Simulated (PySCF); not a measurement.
# C₆H₉NO: a tour of settings, part 2 of 2

PySCF 2.14.0. Atoms count from 0. The steps go on from the part before.

## 6. Indirect couplings: PBE0/6-31G in benzene

What the job is given:

```
{"job": {"kind": "j", "xc": "PBE0", "basis": "6-31G", "solvent": "benzene"}, "charge": 0, "multiplicity": 1}
C      2.781417    -0.272534    -0.250601
C      1.332815    -0.348338     0.200615
O      0.811912     0.965622     0.253109
C     -0.512817     1.024787     0.718845
C     -1.502254     0.485428    -0.270562
C     -2.545631    -0.282257     0.042393
C     -2.825447    -0.702025     1.358151
N     -3.062898    -1.065583     2.419915
H      2.838933     0.186840    -1.233395
H      3.353301     0.332350     0.447232
H      3.209052    -1.270053    -0.294826
H      1.262967    -0.813164     1.196842
H      0.744914    -0.962618    -0.499409
H     -0.614385     0.505591     1.684698
H     -0.714553     2.092022     0.872961
H     -1.319725     0.765815    -1.299279
H     -3.244599    -0.629853    -0.707138
```

With the program's defaults for keys left out, this is: PBE0/6-31G indirect spin-spin coupling, non-relativistic, IEF-PCM benzene.

Log:

```text
coarse grid: 14248 points
cycle   1  E = -363.4256002224  dE =  1.138e+00  |g| = 6.179e-01  |ddm| = 3.974e+00
cycle   2  E = -363.2655583646  dE =  1.600e-01  |g| = 1.078e+00  |ddm| = 1.851e+00
cycle   3  E = -363.5048561948  dE = -2.393e-01  |g| = 1.756e-01  |ddm| = 1.194e+00
cycle   4  E = -363.5113425785  dE = -6.486e-03  |g| = 5.857e-02  |ddm| = 1.866e-01
cycle   5  E = -363.5119968973  dE = -6.543e-04  |g| = 1.675e-02  |ddm| = 6.381e-02
cycle   6  E = -363.5120614394  dE = -6.454e-05  |g| = 2.359e-03  |ddm| = 1.743e-02
cycle   7  E = -363.5120628694  dE = -1.430e-06  |g| = 5.298e-04  |ddm| = 3.171e-03
final grid: 137800 points
cycle   8  E = -363.4434183139  dE = -2.246e-05  |g| = 9.527e-03  |ddm| = 2.432e-02
cycle   9  E = -363.4434068121  dE =  1.150e-05  |g| = 1.250e-02  |ddm| = 1.972e-02
cycle  10  E = -363.4434390386  dE = -3.223e-05  |g| = 1.457e-03  |ddm| = 1.171e-02
cycle  11  E = -363.4434395113  dE = -4.727e-07  |g| = 1.493e-04  |ddm| = 1.650e-03
cycle  12  E = -363.4434395156  dE = -4.297e-09  |g| = 8.326e-05  |ddm| = 2.310e-04
cycle  13  E = -363.4434395167  dE = -1.148e-09  |g| = 4.642e-05  |ddm| = 1.072e-04
cycle  14  E = -363.4434395172  dE = -4.815e-10  |g| = 1.110e-05  |ddm| = 4.441e-05
converged SCF energy = -363.4434395172

Indirect spin-spin couplings (Hz)
  i      j    bonds     total        FC       PSO       DSO        SD
  0 C    1 C    1     48.361    48.578    -0.418     0.202         -
  0 C    2 O    2     -8.708    -8.731     0.034    -0.012         -
  0 C    3 C    3      5.729     5.825    -0.011    -0.085         -
  0 C    8 H    1    144.232   142.394     1.089     0.749         -
  0 C    9 H    1    144.716   142.894     1.077     0.746         -
  0 C   10 H    1    141.319   139.421     1.182     0.716         -
  0 C   11 H    2     -4.204    -4.128     0.093    -0.170         -
  0 C   12 H    2     -3.908    -3.840     0.089    -0.157         -
  0 C   13 H    4     -0.518    -0.381     0.103    -0.240         -
  0 C   14 H    4     -0.245    -0.048     0.125    -0.322         -
  1 C    2 O    1     18.903    19.609    -0.552    -0.154         -
  1 C    3 C    2     -2.317    -2.050    -0.263    -0.004         -
  1 C    4 C    3      0.309     0.296    -0.017     0.031         -
  1 C    8 H    2     -7.186    -7.142     0.061    -0.105         -
  1 C    9 H    2     -7.187    -7.140     0.060    -0.107         -
  1 C   10 H    2     -0.544    -0.612     0.177    -0.109         -
  1 C   11 H    1    155.665   154.269     0.289     1.107         -
  1 C   12 H    1    154.843   153.417     0.298     1.128         -
  1 C   13 H    3      3.580     3.513    -0.054     0.120         -
  1 C   14 H    3      9.965    10.396     0.123    -0.555         -
  1 C   15 H    4      0.198     0.221    -0.017    -0.005         -
  2 O    3 C    1     20.221    20.716    -0.338    -0.157         -
  2 O    4 C    2     -0.769    -1.277     0.526    -0.018         -
  2 O    5 C    3     -1.546    -1.686     0.111     0.029         -
  2 O    6 C    4      0.699     0.683     0.005     0.011         -
  2 O    8 H    3     -1.728    -1.530    -0.148    -0.049         -
  2 O    9 H    3     -1.554    -1.378    -0.127    -0.049         -
  2 O   10 H    3    -12.310   -12.456    -0.088     0.234         -
  2 O   11 H    2     -2.820    -2.468    -0.405     0.053         -
  2 O   12 H    2     -2.990    -2.645    -0.392     0.047         -
  2 O   13 H    2     -1.936    -1.464    -0.521     0.048         -
  2 O   14 H    2    -10.464    -9.826    -0.641     0.003         -
  2 O   15 H    3     -1.132    -1.144     0.074    -0.063         -
  2 O   16 H    4      0.886     0.773    -0.038     0.152         -
  3 C    4 C    1     54.768    55.865    -1.358     0.261         -
  3 C    5 C    2     -1.372    -1.188    -0.181    -0.002         -
  3 C    6 C    3      4.232     4.207    -0.039     0.064         -
  3 C    7 N    4      0.338     0.315    -0.005     0.005     0.023
  3 C    8 H    4     -0.639    -0.438     0.082    -0.284         -
  3 C    9 H    4     -0.622    -0.422     0.061    -0.261         -
  3 C   10 H    4      1.033     1.243     0.121    -0.331         -
  3 C   11 H    3      2.196     2.161    -0.059     0.094         -
  3 C   12 H    3      1.198     1.219    -0.061     0.040         -
  3 C   13 H    1    161.934   160.453     0.278     1.203         -
  3 C   14 H    1    164.694   163.258     0.313     1.123         -
  3 C   15 H    2     -1.881    -1.710    -0.062    -0.110         -
  3 C   16 H    3      9.614     9.900     0.126    -0.412         -
  4 C    5 C    1     92.375   100.377    -8.220     0.218         -
  4 C    6 C    2     -7.852    -8.105     0.249     0.004         -
  4 C    7 N    3     -3.469    -3.131     0.661     0.035    -1.033
  4 C    9 H    5     -0.236    -0.113     0.089    -0.212         -
  4 C   10 H    5     -0.310    -0.236     0.084    -0.158         -
  4 C   11 H    4      0.563     0.574     0.040    -0.051         -
  4 C   12 H    4      0.638     0.269    -0.057     0.427         -
  4 C   13 H    2     -1.959    -1.662    -0.280    -0.017         -
  4 C   14 H    2    -11.503   -11.535     0.046    -0.014         -
  4 C   15 H    1    171.363   170.719    -0.357     1.001         -
  4 C   16 H    2    -10.706    -8.940    -1.349    -0.418         -
  5 C    6 C    1     95.968    97.838    -2.141     0.270         -
  5 C    7 N    2      5.940     4.731     0.417     0.064     0.729
  5 C   12 H    5      0.346     0.173     0.018     0.155         -
  5 C   13 H    3      4.851     5.040    -0.289     0.100         -
  5 C   14 H    3     11.239    11.435     0.048    -0.244         -
  5 C   15 H    2     -5.028    -3.382    -1.279    -0.367         -
  5 C   16 H    1    177.838   176.403     0.487     0.948         -
  6 C    7 N    1    -17.529   -13.506     1.112    -0.038    -5.097
  6 C    9 H    7     -0.154    -0.084     0.037    -0.106         -
  6 C   13 H    4     -0.695    -1.033    -0.200     0.538         -
  6 C   14 H    4     -4.150    -4.128     0.012    -0.035         -
  6 C   15 H    3     15.466    15.691     0.190    -0.414         -
  6 C   16 H    2     -2.946    -2.624    -0.172    -0.151         -
  7 N   13 H    5     -0.258    -0.379     0.255    -0.080    -0.054
  7 N   14 H    5     -1.024    -1.113     0.028     0.064    -0.002
  7 N   15 H    4      1.011     0.642     0.070     0.173     0.125
  7 N   16 H    3     -2.803    -2.863    -0.236     0.204     0.092
  8 H    9 H    2    -19.168   -17.787     1.049    -2.431         -
  8 H   10 H    2    -19.883   -18.382     1.099    -2.600         -
  8 H   11 H    3     11.803    13.586     0.976    -2.759         -
  8 H   12 H    3      4.664     4.914     0.062    -0.311         -
  8 H   13 H    5     -0.811     0.009     0.458    -1.278         -
  8 H   14 H    5     -0.692    -0.056     0.313    -0.949         -
  8 H   16 H    7     -0.282    -0.003     0.186    -0.465         -
  9 H   10 H    2    -19.943   -18.438     1.100    -2.605         -
  9 H   11 H    3      4.676     4.951     0.083    -0.358         -
  9 H   12 H    3     11.661    13.428     0.967    -2.733         -
  9 H   13 H    5     -0.407    -0.015     0.150    -0.541         -
  9 H   14 H    5     -0.685    -0.141     0.238    -0.783         -
  9 H   15 H    6     -0.394     0.096     0.307    -0.797         -
  9 H   16 H    7     -0.571    -0.092     0.322    -0.801         -
 10 H   11 H    3      1.902     2.168     0.085    -0.351         -
 10 H   12 H    3      1.848     2.088     0.067    -0.307         -
 10 H   13 H    5     -0.770    -0.243     0.336    -0.863         -
 10 H   14 H    5     -0.977    -0.127     0.532    -1.382         -
 10 H   15 H    6     -0.244     0.114     0.248    -0.606         -
 10 H   16 H    7     -0.387    -0.077     0.217    -0.527         -
 11 H   12 H    2    -14.023   -13.218     0.731    -1.536         -
 11 H   13 H    4      1.425     0.256    -0.938     2.107         -
 11 H   14 H    4     -1.462    -0.434     0.536    -1.564         -
 11 H   15 H    5     -0.762    -0.061     0.453    -1.154         -
 11 H   16 H    6     -0.433     0.024     0.289    -0.746         -
 12 H   13 H    4      0.708     0.939     0.039    -0.270         -
 12 H   14 H    4     -2.206    -0.972     0.685    -1.919         -
 12 H   15 H    5      0.642    -0.034    -0.489     1.165         -
 13 H   14 H    2    -21.463   -20.641     0.761    -1.582         -
 13 H   15 H    3      8.762    10.437     0.918    -2.592         -
 13 H   16 H    4     -2.513    -1.459     0.575    -1.629         -
 14 H   15 H    3      4.078     4.482     0.343    -0.746         -
 14 H   16 H    4     -5.518    -4.589     0.573    -1.502         -
 15 H   16 H    3     13.879    14.397    -0.126    -0.391         -
```

Wall time 24 s (1 thread of Arm Neoverse N1, shared host); peak memory 0.67 GiB.

The basis is not made for couplings: without tight functions at the nuclei these values are rough.

Couplings of 1 Hz or more, nine at most for each number of bonds, with means over like pairs (isotopes 13C, 1H, 15N, 17O):

| pair | bonds | J (Hz) | Fermi contact (Hz) | dihedral (°) |
| --- | --- | --- | --- | --- |
| C5–H16 | 1 | 177.8 | 176.4 | – |
| C4–H15 | 1 | 171.4 | 170.7 | – |
| C3–H13 | 1 | 163.3 | 161.9 | – |
| C1–H11 | 1 | 155.3 | 153.8 | – |
| C0–H8 | 1 | 143.4 | 141.6 | – |
| C5–C6 | 1 | 96.0 | 97.8 | – |
| C4–C5 | 1 | 92.4 | 100.4 | – |
| C3–C4 | 1 | 54.8 | 55.9 | – |
| C0–C1 | 1 | 48.4 | 48.6 | – |
| H13–H14 | 2 | -21.5 | -20.6 | – |
| H8–H9 | 2 | -19.7 | -18.2 | – |
| H11–H12 | 2 | -14.0 | -13.2 | – |
| C4–H16 | 2 | -10.7 | -8.9 | – |
| C0–O2 | 2 | -8.7 | -8.7 | – |
| C4–C6 | 2 | -7.9 | -8.1 | – |
| C4–H13 | 2 | -6.7 | -6.6 | – |
| O2–H13 | 2 | -6.2 | -5.6 | – |
| C5–N7 | 2 | 5.9 | 4.7 | – |
| C6–H15 | 3 | 15.5 | 15.7 | 179 |
| H15–H16 | 3 | 13.9 | 14.4 | -1 |
| C3–H16 | 3 | 9.6 | 9.9 | 179 |
| C5–H13 | 3 | 8.0 | 8.2 | – |
| C1–H13 | 3 | 6.8 | 7.0 | – |
| H13–H15 | 3 | 6.4 | 7.5 | – |
| H8–H11 | 3 | 6.1 | 6.9 | – |
| C0–C3 | 3 | 5.7 | 5.8 | -177 |
| O2–H8 | 3 | -5.2 | -5.1 | – |
| H13–H16 | 4 | -4.0 | -3.0 | – |
| C6–H13 | 4 | -2.4 | -2.6 | – |
| N7–H15 | 4 | 1.0 | 0.6 | – |

The spin-dipole term was solved for some atoms only; pairs without it lack that part.

The response was solved for the nuclei of C, H, N alone, so couplings that need other nuclei can be missing.

Quadrupole couplings from the field gradients of the same density:

| atom | isotope | eQq/h (MHz) | η |
| --- | --- | --- | --- |
| O2 | 17O | 11.5 | 0.96 |
| N7 | 14N | -3.138 | 0.09 |

Shifts (PBE0/pcSseg-1, scaled to CDCl3) and these couplings together give the proton spectrum at 600 MHz below.

¹H NMR δ 6.71 (dt, J = 13.9, 6.4 Hz, 1H), 5.32 (dt, J = 13.9, 4.0 Hz, 1H), 4.59 (dd, J = 6.4, 4.0 Hz, 2H), 3.45 (q, J = 6.1 Hz, 2H), 1.35 (t, J = 6.1 Hz, 3H). The letters are first-order; like nuclei with unlike couplings give more lines.

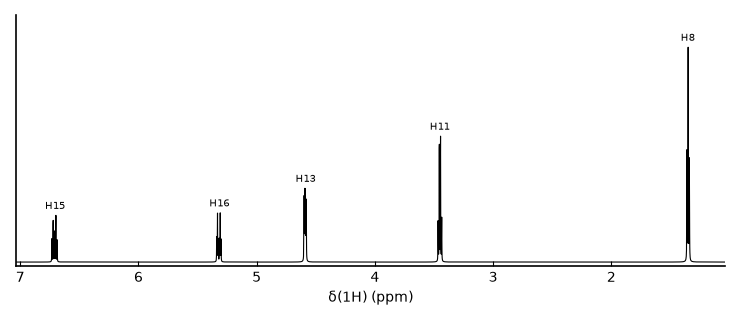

Simulated proton spectrum at 600 MHz, by exact diagonalisation of each spin system; lines 1.2 Hz wide, exchangeable protons uncoupled.

## 7. Run by run: electronic excitations

Excitations and ground-state properties, with basis size and wall time:

| run | lowest singlet (eV) | brightest (eV) | f | gap (eV) | α (Å³) | μ (D) | functions | time |
| --- | --- | --- | --- | --- | --- | --- | --- | --- |
| PBE0/def2-SVPD | 5.01 | 6.14 | 0.307 | 6.26 | 12.18 | 3.35 | 235 | 74 s |
| HSE06/def2-SVPD | 4.95 | 6.11 | 0.299 | 5.48 | 12.22 | 3.35 | 235 | 99 s |
| CAM-B3LYP/cc-pVDZ | 5.66 | 6.36 | 0.335 | 8.88 | 10.54 | 3.16 | 157 | 77 s |

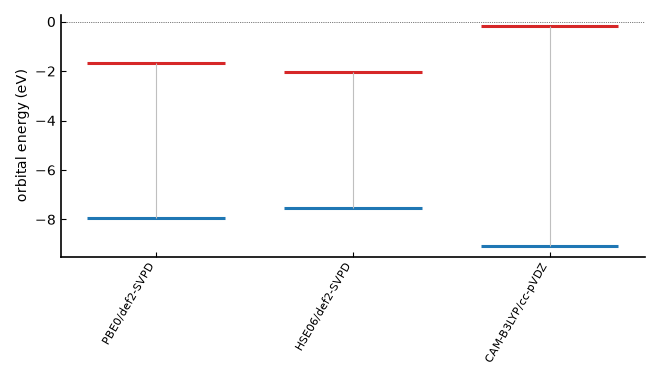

HOMO (blue) and LUMO (red) run by run.

## 8. Summary of results

The summary covers parts 1 to 2.

| quantity | value |
| --- | --- |
| ¹³C shifts against TMS (PBE0/pcSseg-1) | 167.8, 120.0, 107.7, 74.8, 70.3, 18.0 ppm |
| ¹H shifts against TMS (PBE0/pcSseg-1, means over atoms taken as alike) | 7.00, 5.53, 4.75, 3.55, 1.32 ppm |
| ¹⁷O shifts against H2O (PBE0/pcSseg-1) | 54.3 ppm |
| ¹⁵N shifts against NH3 (PBE0/pcSseg-1) | 330.6 ppm |
| surface potential, least and greatest | -1.68 V and 1.36 V |
| lowest singlet (PBE0/def2-SVPD) | 5.01 eV (247 nm), f = 0.002 |
| brightest single state of those computed | state 2, 6.14 eV, f = 0.307 |
| lowest triplet | 3.67 eV |
| largest coupling of the table (PBE0/6-31G) | ¹J(C,H) C5–H16, 177.8 Hz |
| range of the lowest singlet | 4.95 to 5.66 eV |

**Reading.** Single values in the summary come from the first run of each kind that ended normally (PBE0/pcSseg-1; PBE0/def2-SVPD; PBE0/6-31G), which need not be the best level. At PBE0/pcSseg-1: The largest span, 426 ppm, is at N7, where the paramagnetic term is -403 ppm. At PBE0/pcSseg-1, counted by nearest atom on the grid, the HOMO lies on O2 61 %; H11, H12 about 8 % each, the LUMO on C4 31 %; C5 20 %. The first singlet state (HOMO→LUMO 0.98) lies at 5.01 eV and is weak; of the 6 states computed, the strongest absorption comes from state 2 at 6.14 eV. The lowest triplet lies 1.34 eV below the lowest singlet (triplets in Tamm-Dancoff, singlets in full TDDFT). Of the pairs tabulated at PBE0/6-31G, C5–H16 couples most strongly (177.8 Hz; Fermi contact 176.4 Hz). Couplings across rotatable bonds belong to this one conformer; where others are populated, the observed values are averages. The lowest singlet runs from 4.95 eV (HSE06/def2-SVPD) to 5.66 eV (CAM-B3LYP/cc-pVDZ), while the orbital gap spans 5.48 to 8.88 eV. The lowest state need not be the same one in every run. The runs solved for a few states only, so the brightest column depends on that window. Couplings from bases without tight functions are rough.
